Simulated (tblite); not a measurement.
## Geometry relaxation, with input and output: C₂H₃AlCl₂ (part 1 of 2)

C₂H₃AlCl₂, SMILES C=[CH][Al]([Cl])[Cl], computed with GFN2-xTB geometry optimisation, gas phase (tblite 0.8.0).

It belongs to a series of runs on one base structure; here: H on Al replaced by Cl.

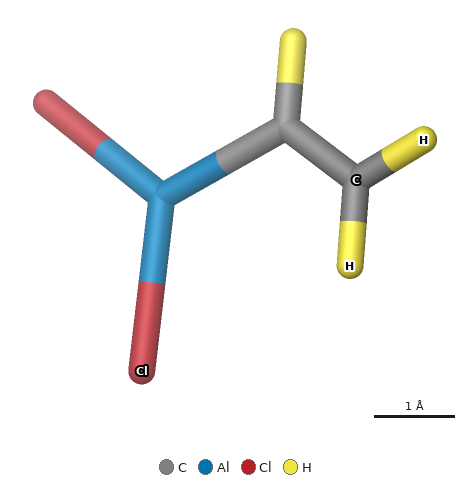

**Figure 1.** The structure as given in the input (stick view, seen at a tilt). Sticks mark near contacts.

**Input**
```
{"job": {"kind": "relax", "xc": "GFN2-xTB", "basis": "xTB"}, "charge": 0, "multiplicity": 1}
C     -1.424400    -0.102000    -0.420500
C     -0.263900    -0.676100    -0.184200
Al     1.316600     0.360000     0.423200
Cl     1.141100     2.558700     0.685800
Cl     3.227200    -0.659200     0.818200
H     -1.568400     0.971200    -0.301700
H     -2.276500    -0.695000    -0.748900
H     -0.142600    -1.748000    -0.296500
```

The first line tells a small driver script what to run in tblite; the rest is the geometry in Å.

Machine: 1 CPU thread, shared host.

Run as:
```bash
OMP_NUM_THREADS=1 python <driver script> task.json out
```

**What the program printed**
```
step      E/eV     max force
  0    -436.87979    2.041
  1    -437.03486    1.767
  2    -437.24052    1.518
  3    -437.28217    0.445
  4    -437.29515    0.426
  5    -437.31479    0.204
  6    -437.31679    0.147
  7    -437.31933    0.122
  8    -437.31993    0.085
  9    -437.32038    0.049
 10    -437.32049    0.038
 11    -437.32069    0.064
 12    -437.32097    0.079
 13    -437.32132    0.075
 14    -437.32152    0.048
 15    -437.32159    0.018
 16    -437.32162    0.018
 17    -437.32165    0.022
 18    -437.32169    0.019
 19    -437.32171    0.016
 20    -437.32173    0.014
 21    -437.32175    0.017
 22    -437.32179    0.019
 23    -437.32182    0.022
 24    -437.32185    0.017
 25    -437.32186    0.014
 26    -437.32187    0.016
 27    -437.32190    0.020
 28    -437.32193    0.020
 29    -437.32195    0.015
 30    -437.32197    0.010
```

**Trajectory as extended XYZ (Å, eV, eV/Å), 31 frames, from step=0 to step=30**
```
8
Properties=species:S:1:pos:R:3:forces:R:3 step=0 energy=-436.87979
C    -1.4244   -0.1020   -0.4205   -0.7950   0.2390  -0.2000
C    -0.2639   -0.6761   -0.1842    1.0260  -0.0580   0.3360
Al    1.3166    0.3600    0.4232    1.3790   1.0410   0.5160
Cl    1.1411    2.5587    0.6858    0.2260  -2.0170  -0.2170
Cl    3.2272   -0.6592    0.8182   -1.6830   0.9720  -0.3320
H    -1.5684    0.9712   -0.3017   -0.0280  -0.3240  -0.0690
H    -2.2765   -0.6950   -0.7489   -0.0020   0.2860   0.0530
H    -0.1426   -1.7480   -0.2965   -0.1220  -0.1390  -0.0860
8
Properties=species:S:1:pos:R:3:forces:R:3 step=1 energy=-437.03486
C    -1.4358   -0.0986   -0.4233    0.8160  -0.4230   0.1550
C    -0.2492   -0.6769   -0.1794   -0.2140   0.6020   0.0820
Al    1.3363    0.3749    0.4306    0.9390   0.7580   0.3530
Cl    1.1444    2.5298    0.6827    0.2260  -1.7430  -0.1790
Cl    3.2031   -0.6453    0.8134   -1.4170   0.8590  -0.2740
H    -1.5688    0.9665   -0.3027   -0.0860  -0.0760  -0.0470
H    -2.2765   -0.6909   -0.7481   -0.1870   0.1210  -0.0260
H    -0.1443   -1.7500   -0.2977   -0.0770  -0.0980  -0.0630
8
Properties=species:S:1:pos:R:3:forces:R:3 step=2 energy=-437.24052
C    -1.4272   -0.1078   -0.4230    0.8900  -0.1480   0.2330
C    -0.2292   -0.6562   -0.1671   -0.0570  -0.0360   0.0010
Al    1.4088    0.4314    0.4578   -1.2050  -0.7990  -0.4640
Cl    1.1589    2.4101    0.6701    0.0250   0.4620   0.0750
Cl    3.1046   -0.5869    0.7942    0.3970  -0.1480   0.0930
H    -1.5728    0.9548   -0.3064   -0.0840   0.0380  -0.0270
H    -2.2835   -0.6786   -0.7477   -0.0270  -0.0310  -0.0110
H    -0.1506   -1.7575   -0.3024    0.0600   0.6610   0.1000
8
Properties=species:S:1:pos:R:3:forces:R:3 step=3 energy=-437.28217
C    -1.4216   -0.1066   -0.4211    0.3360  -0.0950   0.0810
C    -0.2334   -0.6618   -0.1697    0.1310   0.0990   0.0790
Al    1.3806    0.4108    0.4471   -0.3610  -0.1720  -0.1370
Cl    1.1558    2.4419    0.6737    0.1210  -0.4280  -0.0250
Cl    3.1309   -0.6017    0.7995   -0.3140   0.2650  -0.0500
H    -1.5727    0.9577   -0.3058   -0.0410  -0.0400  -0.0260
H    -2.2820   -0.6816   -0.7478    0.0860   0.0810   0.0390
H    -0.1486   -1.7493   -0.3004    0.0410   0.2900   0.0380
8
Properties=species:S:1:pos:R:3:forces:R:3 step=4 energy=-437.29515
C    -1.4167   -0.1078   -0.4199    0.1700  -0.0300   0.0450
C    -0.2293   -0.6606   -0.1678    0.1080   0.1130   0.0680
Al    1.3764    0.4092    0.4454   -0.3500  -0.2010  -0.1350
Cl    1.1581    2.4321    0.6730    0.0990  -0.2890  -0.0110
Cl    3.1233   -0.5960    0.7982   -0.2220   0.2050  -0.0330
H    -1.5735    0.9565   -0.3064   -0.0150  -0.0410  -0.0180
H    -2.2810   -0.6799   -0.7472    0.1420   0.0770   0.0530
H    -0.1482   -1.7441   -0.2998    0.0680   0.1660   0.0310
8
Properties=species:S:1:pos:R:3:forces:R:3 step=5 energy=-437.31479
C    -1.4037   -0.1096   -0.4164   -0.1450   0.1430  -0.0150
C    -0.2169   -0.6547   -0.1617   -0.1140   0.0080  -0.0270
Al    1.3552    0.3980    0.4372   -0.1100  -0.1210  -0.0490
Cl    1.1657    2.4051    0.6714    0.0420   0.0270   0.0160
Cl    3.1022   -0.5786    0.7948   -0.0190   0.0630   0.0030
H    -1.5754    0.9523   -0.3082    0.0440   0.0170   0.0110
H    -2.2733   -0.6738   -0.7440    0.1760  -0.0050   0.0480
H    -0.1447   -1.7293   -0.2977    0.1270  -0.1320   0.0130
8
Properties=species:S:1:pos:R:3:forces:R:3 step=6 energy=-437.31679
C    -1.4042   -0.1079   -0.4162   -0.0980   0.0970  -0.0090
C    -0.2180   -0.6542   -0.1617   -0.1110  -0.0370  -0.0350
Al    1.3512    0.3949    0.4355   -0.0550  -0.0550  -0.0230
Cl    1.1668    2.4042    0.6716    0.0410  -0.0010   0.0120
Cl    3.1010   -0.5768    0.7947   -0.0240   0.0600   0.0010
H    -1.5749    0.9524   -0.3081    0.0350   0.0680   0.0160
H    -2.2703   -0.6736   -0.7431    0.1080  -0.0280   0.0260
H    -0.1426   -1.7297   -0.2973    0.1040  -0.1030   0.0120
8
Properties=species:S:1:pos:R:3:forces:R:3 step=7 energy=-437.31933
C    -1.4063   -0.1035   -0.4160    0.0190   0.0020   0.0080
C    -0.2226   -0.6551   -0.1628   -0.0390  -0.0780  -0.0220
Al    1.3442    0.3896    0.4327   -0.0020   0.0380   0.0060
Cl    1.1697    2.4021    0.6722    0.0370  -0.0370   0.0050
Cl    3.0982   -0.5722    0.7946   -0.0140   0.0450   0.0020
H    -1.5735    0.9551   -0.3076    0.0170   0.1190   0.0210
H    -2.2638   -0.6742   -0.7413   -0.0510  -0.0580  -0.0230
H    -0.1369   -1.7323   -0.2963    0.0340  -0.0320   0.0050
8
Properties=species:S:1:pos:R:3:forces:R:3 step=8 energy=-437.31993
C    -1.4069   -0.1021   -0.4159    0.0240  -0.0180   0.0050
C    -0.2243   -0.6565   -0.1634   -0.0070  -0.0530  -0.0100
Al    1.3423    0.3887    0.4321   -0.0050   0.0360   0.0060
Cl    1.1711    2.4008    0.6724    0.0330  -0.0250   0.0060
Cl    3.0971   -0.5701    0.7945   -0.0040   0.0360   0.0030
H    -1.5728    0.9575   -0.3071    0.0180   0.0820   0.0160
H    -2.2626   -0.6752   -0.7412   -0.0680  -0.0380  -0.0250
H    -0.1348   -1.7337   -0.2960    0.0080  -0.0210  -0.0010
8
Properties=species:S:1:pos:R:3:forces:R:3 step=9 energy=-437.32038
C    -1.4074   -0.1011   -0.4157    0.0050  -0.0230  -0.0020
C    -0.2257   -0.6585   -0.1640    0.0120  -0.0120   0.0010
Al    1.3405    0.3885    0.4316   -0.0130   0.0110   0.0000
Cl    1.1730    2.3993    0.6727    0.0260   0.0040   0.0080
Cl    3.0961   -0.5675    0.7946    0.0080   0.0270   0.0050
H    -1.5717    0.9610   -0.3064    0.0250   0.0000   0.0070
H    -2.2630   -0.6767   -0.7415   -0.0470   0.0060  -0.0120
H    -0.1328   -1.7356   -0.2958   -0.0150  -0.0130  -0.0060
8
Properties=species:S:1:pos:R:3:forces:R:3 step=10 energy=-437.32049
C    -1.4074   -0.1013   -0.4158   -0.0060  -0.0180  -0.0050
C    -0.2258   -0.6592   -0.1642    0.0040  -0.0040   0.0000
Al    1.3400    0.3888    0.4315   -0.0120   0.0000  -0.0020
Cl    1.1738    2.3991    0.6730    0.0240   0.0130   0.0090
Cl    3.0960   -0.5665    0.7947    0.0080   0.0260   0.0050
H    -1.5710    0.9618   -0.3061    0.0260  -0.0270   0.0030
H    -2.2639   -0.6769   -0.7418   -0.0270   0.0210  -0.0040
H    -0.1327   -1.7363   -0.2958   -0.0170  -0.0110  -0.0060
8
Properties=species:S:1:pos:R:3:forces:R:3 step=11 energy=-437.32069
C    -1.4077   -0.1020   -0.4159   -0.0180  -0.0080  -0.0070
C    -0.2259   -0.6604   -0.1644   -0.0120   0.0000  -0.0040
Al    1.3390    0.3892    0.4314   -0.0090  -0.0140  -0.0040
Cl    1.1758    2.3991    0.6735    0.0200   0.0220   0.0090
Cl    3.0962   -0.5643    0.7950    0.0060   0.0260   0.0050
H    -1.5693    0.9623   -0.3056    0.0240  -0.0590  -0.0020
H    -2.2661   -0.6768   -0.7424    0.0060   0.0410   0.0080
H    -0.1329   -1.7377   -0.2961   -0.0170  -0.0070  -0.0050
8
Properties=species:S:1:pos:R:3:forces:R:3 step=12 energy=-437.32097
C    -1.4082   -0.1033   -0.4163   -0.0240   0.0030  -0.0070
C    -0.2265   -0.6624   -0.1649   -0.0270   0.0000  -0.0070
Al    1.3372    0.3895    0.4311   -0.0020  -0.0240  -0.0040
Cl    1.1792    2.3995    0.6746    0.0130   0.0250   0.0080
Cl    3.0965   -0.5603    0.7955    0.0040   0.0230   0.0040
H    -1.5662    0.9620   -0.3049    0.0150  -0.0770  -0.0070
H    -2.2692   -0.6757   -0.7431    0.0370   0.0530   0.0180
H    -0.1336   -1.7398   -0.2965   -0.0150  -0.0030  -0.0040
8
Properties=species:S:1:pos:R:3:forces:R:3 step=13 energy=-437.32132
C    -1.4091   -0.1053   -0.4168   -0.0180   0.0130  -0.0050
C    -0.2278   -0.6654   -0.1658   -0.0300  -0.0050  -0.0080
Al    1.3343    0.3896    0.4305    0.0040  -0.0240  -0.0030
Cl    1.1844    2.4003    0.6762    0.0030   0.0190   0.0040
Cl    3.0969   -0.5540    0.7964    0.0030   0.0170   0.0030
H    -1.5616    0.9604   -0.3039   -0.0010  -0.0660  -0.0100
H    -2.2732   -0.6734   -0.7439    0.0530   0.0490   0.0220
H    -0.1347   -1.7428   -0.2972   -0.0140  -0.0030  -0.0040
8
Properties=species:S:1:pos:R:3:forces:R:3 step=14 energy=-437.32152
C    -1.4098   -0.1065   -0.4172   -0.0020   0.0120  -0.0010
C    -0.2290   -0.6675   -0.1664   -0.0150  -0.0100  -0.0040
Al    1.3323    0.3892    0.4300    0.0060  -0.0130  -0.0020
Cl    1.1879    2.4010    0.6773   -0.0030   0.0060   0.0010
Cl    3.0972   -0.5495    0.7970    0.0050   0.0110   0.0030
H    -1.5587    0.9585   -0.3034   -0.0130  -0.0260  -0.0070
H    -2.2751   -0.6710   -0.7441    0.0370   0.0280   0.0140
H    -0.1358   -1.7447   -0.2977   -0.0130  -0.0070  -0.0050
8
Properties=species:S:1:pos:R:3:forces:R:3 step=15 energy=-437.32159
C    -1.4098   -0.1066   -0.4173    0.0090   0.0070   0.0020
C    -0.2295   -0.6681   -0.1666    0.0000  -0.0100   0.0000
Al    1.3318    0.3888    0.4298    0.0040  -0.0030  -0.0010
Cl    1.1887    2.4012    0.6776   -0.0040  -0.0020  -0.0010
Cl    3.0973   -0.5482    0.7972    0.0070   0.0080   0.0030
H    -1.5582    0.9575   -0.3035   -0.0150   0.0040  -0.0040
H    -2.2749   -0.6699   -0.7439    0.0130   0.0080   0.0050
H    -0.1363   -1.7453   -0.2980   -0.0140  -0.0110  -0.0050
8
Properties=species:S:1:pos:R:3:forces:R:3 step=16 energy=-437.32162
C    -1.4096   -0.1065   -0.4172    0.0110   0.0040   0.0030
C    -0.2296   -0.6683   -0.1666    0.0070  -0.0080   0.0020
Al    1.3319    0.3886    0.4297    0.0020   0.0000  -0.0010
Cl    1.1886    2.4012    0.6776   -0.0040  -0.0060  -0.0010
Cl    3.0974   -0.5480    0.7973    0.0080   0.0070   0.0030
H    -1.5586    0.9573   -0.3036   -0.0120   0.0140  -0.0010
H    -2.2743   -0.6695   -0.7437    0.0010   0.0000   0.0000
H    -0.1367   -1.7454   -0.2981   -0.0140  -0.0110  -0.0050
8
Properties=species:S:1:pos:R:3:forces:R:3 step=17 energy=-437.32165
C    -1.4092   -0.1062   -0.4171    0.0100   0.0010   0.0030
C    -0.2296   -0.6688   -0.1666    0.0120  -0.0040   0.0030
Al    1.3320    0.3883    0.4296    0.0010   0.0020  -0.0010
Cl    1.1884    2.4011    0.6776   -0.0040  -0.0090  -0.0020
Cl    3.0978   -0.5475    0.7975    0.0090   0.0060   0.0030
H    -1.5593    0.9573   -0.3038   -0.0050   0.0210   0.0010
H    -2.2737   -0.6689   -0.7434   -0.0100  -0.0080  -0.0040
H    -0.1375   -1.7460   -0.2984   -0.0130  -0.0080  -0.0040
```

Cost: the GFN2-xTB geometry optimisation behind this (8 atoms in its input) needed 0.15 s (wall time) on one thread of Arm Neoverse V1, with a peak memory of 0.18 GiB. The machine was shared with other jobs.
